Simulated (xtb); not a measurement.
## Geometry relaxation of SiHSBrClF (part 3 of 3)

Continued. System: SiHSBrClF, SMILES F[Si](S)(Cl)Br. Method: GFN2-xTB (xtb 6.7.1 later snapshot). 

Geometry of the input (Å):
```
F  1.0139  -0.7173  -1.1522
Si -0.3341  -0.1752  -0.2741
S  0.0553  -0.2884  1.7662
Cl -1.8382  -1.1018  -1.0162
Br -0.2924  2.0195  -1.0543
H  1.2524  0.3712  1.7810
```

Log, continued
```
          ...................................................
          :                      SETUP                      :
          :.................................................:
          :  # basis functions                  45          :
          :  # atomic orbitals                  41          :
          :  # shells                           15          :
          :  # electrons                        32          :
          :  max. iterations                   250          :
          :  Hamiltonian                  GFN2-xTB          :
          :  restarted?                      false          :
          :  GBSA solvation                  false          :
          :  PC potential                    false          :
          :  electronic temp.          300.0000000     K    :
          :  accuracy                    1.0000000          :
          :  -> integral cutoff          0.2500000E+02      :
          :  -> integral neglect         0.1000000E-07      :
          :  -> SCF convergence          0.1000000E-05 Eh   :
          :  -> wf. convergence          0.1000000E-03 e    :
          :  Broyden damping             0.4000000          :
          :  net charge                          0          :
          :  unpaired electrons                  0          :
          ...................................................

 iter      E             dE          RMSdq      gap      omega  full diag
   1    -19.0578913 -0.190579E+02  0.198E-04    5.20       0.0  T
   2    -19.0578913 -0.202576E-10  0.191E-04    5.20     214.2  T
   3    -19.0578913 -0.209042E-10  0.163E-04    5.20     250.1  T

   *** convergence criteria satisfied after 3 iterations ***

         #    Occupation            Energy/Eh            Energy/eV
      -------------------------------------------------------------
         1        2.0000           -1.1015193             -29.9739
       ...           ...                  ...                  ...
        10        2.0000           -0.5020195             -13.6606
        11        2.0000           -0.4932449             -13.4219
        12        2.0000           -0.4823259             -13.1248
        13        2.0000           -0.4671073             -12.7106
        14        2.0000           -0.4594803             -12.5031
        15        2.0000           -0.4560823             -12.4106
        16        2.0000           -0.4214154             -11.4673 (HOMO)
        17                         -0.2304317              -6.2704 (LUMO)
        18                         -0.2162709              -5.8850
        19                         -0.1936429              -5.2693
        20                         -0.1776376              -4.8338
        21                         -0.1423569              -3.8737
       ...                                ...                  ...
        41                          1.0938814              29.7660
      -------------------------------------------------------------
                  HL-Gap            0.1909837 Eh            5.1969 eV
             Fermi-level           -0.3259235 Eh           -8.8688 eV

 SCC (total)                   0 d,  0 h,  0 min,  0.004 sec
 SCC setup                      ...        0 min,  0.000 sec (  1.094%)
 Dispersion                     ...        0 min,  0.000 sec (  0.338%)
 classical contributions        ...        0 min,  0.000 sec (  0.131%)
 integral evaluation            ...        0 min,  0.001 sec ( 26.480%)
 iterations                     ...        0 min,  0.001 sec ( 25.098%)
 molecular gradient             ...        0 min,  0.002 sec ( 44.287%)
 printout                       ...        0 min,  0.000 sec (  2.257%)

         :::::::::::::::::::::::::::::::::::::::::::::::::::::
         ::                     SUMMARY                     ::
         :::::::::::::::::::::::::::::::::::::::::::::::::::::
         :: total energy             -19.009467802689 Eh    ::
         :: gradient norm              0.000259074016 Eh/a0 ::
         :: HOMO-LUMO gap              5.196931098378 eV    ::
         ::.................................................::
         :: SCC energy               -19.057887983784 Eh    ::
         :: -> isotropic ES            0.040261609183 Eh    ::
         :: -> anisotropic ES         -0.004208963551 Eh    ::
         :: -> anisotropic XC         -0.022655702611 Eh    ::
         :: -> dispersion             -0.006518734422 Eh    ::
         :: repulsion energy           0.048420181095 Eh    ::
         :: add. restraining           0.000000000000 Eh    ::
         :: total charge               0.000000000000 e     ::
         :::::::::::::::::::::::::::::::::::::::::::::::::::::

           -------------------------------------------------
          |                Property Printout                |
           -------------------------------------------------

    * Orbital Energies and Occupations

         #    Occupation            Energy/Eh            Energy/eV
      -------------------------------------------------------------
         1        2.0000           -1.1015193             -29.9739
       ...           ...                  ...                  ...
         4        2.0000           -0.7577060             -20.6182
         5        2.0000           -0.6663594             -18.1326
         6        2.0000           -0.5642207             -15.3532
         7        2.0000           -0.5621941             -15.2981
         8        2.0000           -0.5560458             -15.1308
         9        2.0000           -0.5246344             -14.2760
        10        2.0000           -0.5020195             -13.6606
        11        2.0000           -0.4932449             -13.4219
        12        2.0000           -0.4823259             -13.1248
        13        2.0000           -0.4671073             -12.7106
        14        2.0000           -0.4594803             -12.5031
        15        2.0000           -0.4560823             -12.4106
        16        2.0000           -0.4214154             -11.4673 (HOMO)
        17                         -0.2304317              -6.2704 (LUMO)
        18                         -0.2162709              -5.8850
        19                         -0.1936429              -5.2693
        20                         -0.1776376              -4.8338
        21                         -0.1423569              -3.8737
        22                         -0.0580235              -1.5789
        23                         -0.0524701              -1.4278
        24                         -0.0411380              -1.1194
        25                         -0.0361875              -0.9847
        26                         -0.0317467              -0.8639
        27                         -0.0260202              -0.7080
       ...                                ...                  ...
        41                          1.0938814              29.7660
      -------------------------------------------------------------
                  HL-Gap            0.1909837 Eh            5.1969 eV
             Fermi-level           -0.3259235 Eh           -8.8688 eV

     #   Z          covCN         q      C6AA      α(0)
     1   9          0.708    -0.234    11.601     4.022
     2  14          3.215     0.610   132.769    24.102
     3  16          1.805    -0.288   153.495    20.853
     4  17          0.814    -0.170   104.394    15.630
     5  35          0.844    -0.094   187.398    22.071
     6   1          0.923     0.177     1.223     1.730

 Mol. C6AA /au·bohr⁶  :       2690.026098
 Mol. C8AA /au·bohr⁸  :     139836.563629
 Mol. α(0) /au        :         88.408030

Wiberg/Mayer (AO) data.
largest (>0.10) Wiberg bond orders for each atom

 ---------------------------------------------------------------------------
     #   Z sym  total        # sym  WBO       # sym  WBO       # sym  WBO
 ---------------------------------------------------------------------------
     1   9      1.240 --     2      1.102
     2  14      4.366 --     4      1.134     5      1.121     1      1.102
                             3      0.989
     3  16      2.120 --     2      0.989     6      0.945
     4  17      1.298 --     2      1.134
     5  35      1.301 --     2      1.121
     6   1      0.969 --     3      0.945
 ---------------------------------------------------------------------------

Topologies differ in total number of bonds
Writing topology from bond orders to xtbtopo.mol

molecular dipole:
                 x           y           z       tot (Debye)
 q only:        0.272       0.437       0.188
   full:       -0.127      -1.327       0.280       3.462
molecular quadrupole (traceless):
                xx          xy          yy          xz          yz          zz
 q only:        0.706      -0.276      -0.094       1.896       0.489      -0.612
  q+dip:        8.302       3.384      -8.334       3.829       7.646       0.032
   full:        8.321       3.835      -8.733       4.274       7.512       0.412

           -------------------------------------------------
          |                Geometry Summary                 |
           -------------------------------------------------

      molecular mass/u    :      195.5130954
   center of mass at/Å    :       -0.3854951       0.4797441      -0.4557228
  moments of inertia/u·Å² :        0.2848782E+03   0.4508529E+03   0.5723438E+03
rotational constants/cm⁻¹ :        0.5917487E-01   0.3739054E-01   0.2945368E-01

 * 5 selected distances

     #   Z          #   Z                                           value/Å
     1   9          2  14                                         1.6033674
     2  14          3  16                                         2.1357054
     2  14          4  17                                         1.9863778
     2  14          5  35                                         2.1927949 (max)
     3  16          6   1                                         1.3289973 (min)

 * 5 distinct bonds (by element types)

   Z      Z             #   av. dist./Å        max./Å        min./Å
   9 F   14 Si          1     1.6033674     1.6033674     1.6033674
   1 H   16 S           1     1.3289973     1.3289973     1.3289973
  14 Si  16 S           1     2.1357054     2.1357054     2.1357054
  14 Si  17 Cl          1     1.9863778     1.9863778     1.9863778
  14 Si  35 Br          1     2.1927949     2.1927949     2.1927949

optimized geometry written to: xtbopt.xyz

           -------------------------------------------------
          | TOTAL ENERGY              -19.009467802689 Eh   |
          | GRADIENT NORM               0.000259074016 Eh/α |
          | HOMO-LUMO GAP               5.196931098378 eV   |
           -------------------------------------------------

------------------------------------------------------------------------
------------------------------------------------------------------------
 total:
 *  cpu-time:     0 d,  0 h,  0 min,  0.090 sec
 * ratio c/w:     1.000 speedup
 SCF:
 *  cpu-time:     0 d,  0 h,  0 min,  0.010 sec
 * ratio c/w:     1.000 speedup
 ANC optimizer:
 *  cpu-time:     0 d,  0 h,  0 min,  0.072 sec
 * ratio c/w:     1.000 speedup
```

Standard error
```
normal termination of xtb
```

Trajectory as extended XYZ (Å, eV, eV/Å), 11 frames, from step=0 to step=10
```
6
Properties=species:S:1:pos:R:3 step=0 energy=-516.96339
F     1.0139   -0.7173   -1.1522
Si   -0.3341   -0.1752   -0.2741
S     0.0553   -0.2884    1.7662
Cl   -1.8382   -1.1018   -1.0162
Br   -0.2924    2.0195   -1.0543
H     1.2524    0.3712    1.7810
6
Properties=species:S:1:pos:R:3 step=1 energy=-517.10060
F     1.0161   -0.7199   -1.1347
Si   -0.3135   -0.1600   -0.2912
S     0.0582   -0.2887    1.7682
Cl   -1.8462   -1.1068   -1.0076
Br   -0.2925    2.0170   -1.0414
H     1.2349    0.3664    1.7570
6
Properties=species:S:1:pos:R:3 step=2 energy=-517.25778
F     1.0121   -0.7120   -1.0988
Si   -0.2664   -0.1193   -0.3472
S     0.0653   -0.2873    1.7616
Cl   -1.8710   -1.1239   -0.9828
Br   -0.2896    1.9972   -1.0185
H     1.2065    0.3532    1.7359
6
Properties=species:S:1:pos:R:3 step=3 energy=-517.26603
F     1.0140   -0.7076   -1.0960
Si   -0.2723   -0.1170   -0.3497
S     0.0600   -0.2857    1.7584
Cl   -1.8723   -1.1261   -0.9835
Br   -0.2893    1.9928   -1.0186
H     1.2168    0.3517    1.7396
6
Properties=species:S:1:pos:R:3 step=4 energy=-517.27163
F     1.0189   -0.6963   -1.0897
Si   -0.2800   -0.1107   -0.3569
S     0.0505   -0.2784    1.7519
Cl   -1.8748   -1.1311   -0.9799
Br   -0.2891    1.9831   -1.0193
H     1.2313    0.3414    1.7442
6
Properties=species:S:1:pos:R:3 step=5 energy=-517.27248
F     1.0217   -0.6930   -1.0897
Si   -0.2812   -0.1109   -0.3577
S     0.0482   -0.2760    1.7500
Cl   -1.8749   -1.1313   -0.9766
Br   -0.2884    1.9808   -1.0189
H     1.2315    0.3383    1.7432
6
Properties=species:S:1:pos:R:3 step=6 energy=-517.27352
F     1.0277   -0.6869   -1.0913
Si   -0.2808   -0.1127   -0.3600
S     0.0440   -0.2721    1.7460
Cl   -1.8753   -1.1304   -0.9671
Br   -0.2862    1.9768   -1.0171
H     1.2275    0.3332    1.7398
6
Properties=species:S:1:pos:R:3 step=7 energy=-517.27374
F     1.0302   -0.6851   -1.0928
Si   -0.2786   -0.1136   -0.3615
S     0.0414   -0.2702    1.7445
Cl   -1.8753   -1.1300   -0.9619
Br   -0.2865    1.9769   -1.0174
H     1.2257    0.3299    1.7394
6
Properties=species:S:1:pos:R:3 step=8 energy=-517.27390
F     1.0318   -0.6839   -1.0936
Si   -0.2764   -0.1131   -0.3632
S     0.0383   -0.2683    1.7436
Cl   -1.8750   -1.1303   -0.9578
Br   -0.2886    1.9785   -1.0201
H     1.2267    0.3251    1.7414
6
Properties=species:S:1:pos:R:3 step=9 energy=-517.27395
F     1.0328   -0.6827   -1.0938
Si   -0.2757   -0.1119   -0.3640
S     0.0364   -0.2675    1.7429
Cl   -1.8746   -1.1309   -0.9552
Br   -0.2899    1.9796   -1.0229
H     1.2278    0.3214    1.7432
6
Properties=species:S:1:pos:R:3 step=10 energy=-517.27397
F     1.0331   -0.6818   -1.0937
Si   -0.2755   -0.1104   -0.3644
S     0.0358   -0.2680    1.7427
Cl   -1.8742   -1.1315   -0.9535
Br   -0.2903    1.9804   -1.0252
H     1.2280    0.3194    1.7445
```

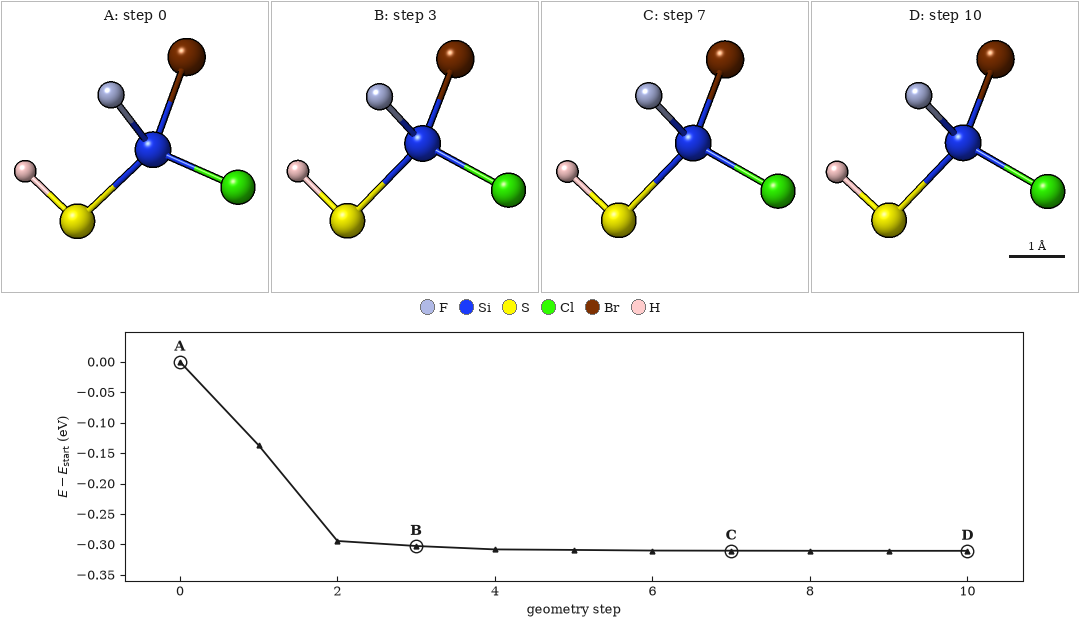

Fig. 1: Frames of the relaxation (ball-and-stick view, seen at a tilt) above the curves, on which the letters mark them (steps are counted from 0).

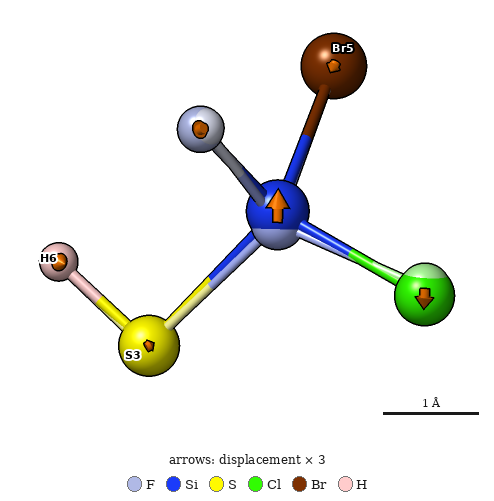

Fig. 2: Start (faint) and end (solid) with the displacements as orange arrows, magnified 3 times (ball-and-stick view, seen at a tilt). The two geometries are laid on each other by the best rigid fit. After 10 geometry steps the energy has fallen by 0.311 eV. The atom that moves furthest after the best rigid fit is Si2 (0.13 Å). Largest moves by element: Si 0.13 Å, Cl 0.08 Å, F 0.07 Å, H 0.07 Å, Br 0.05 Å, S 0.04 Å. Among the contacts that change: Si2–Br5 2.330 → 2.193 Å, F1–Si2 1.698 → 1.603 Å, Si2–Cl4 1.916 → 1.986 Å, Si2–S3 2.080 → 2.136 Å. Among the angles that change: S3–Si2–Cl4 120.0° → 111.8°, F1–Si2–Br5 96.5° → 102.0°, F1–Si2–Cl4 105.6° → 109.8°. (Atoms are counted from 1 in the order of the input.)

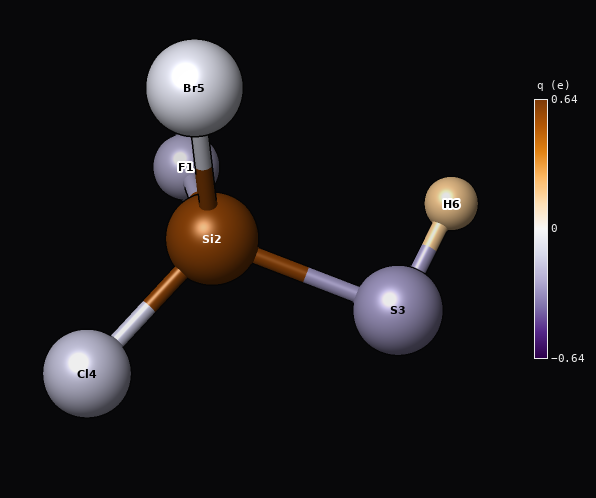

Fig. 3: Mulliken charges, as the colour of each atom (ball-and-stick view, seen at an oblique angle; atoms are numbered from 1 in the order of the input). By element: F −0.23, Si +0.61, S −0.29, Cl −0.17, Br −0.09 and H +0.18 e.

Summary

```tsv
quantity	value
outcome	converged
electrons treated	32
total energy	−19.009468 hartree
dispersion energy	−0.006519 hartree
basis functions	45
HOMO	−11.47 eV
LUMO	−6.27 eV
dipole moment	3.46 D
hardware	1 thread of Arm Neoverse V1, 24 GiB of memory available, shared host
peak memory	0.073 GiB
```

Settings noted for this run: method = gfn2-xtb; task = optimise; x = {"model_hessian": "lindh"}; opt_level = tight; partner = base.
